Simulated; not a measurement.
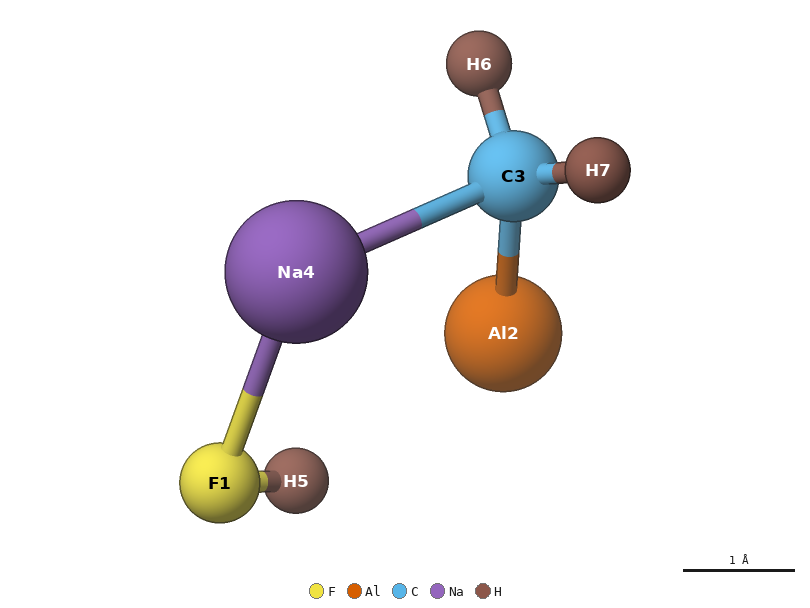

Orthographic view with a scale bar. Computed geometry: PBE0-D4/def2-TZVP optimisation. No frequency run is at hand to confirm it as a minimum.

Reconstruct the coordinates (Å) as seen: x to the right, y up, z towards the viewer, origin at the mean of the atomic positions.

```xyz
7
CH3AlFNa
F   -1.77  -1.81   0.12
Al   0.80  -0.46  -1.23
C    0.89   0.96  -0.02
Na  -1.07   0.10   1.19
H   -1.08  -1.79  -0.56
H    0.58   1.98  -0.28
H    1.65   1.02   0.77
```

Run time: the PBE0-D4/def2-TZVP run behind this (7 atoms in its input) took 26 s of wall time on 2 threads of Arm Neoverse V1. The host was shared with other jobs. The program was a development build.
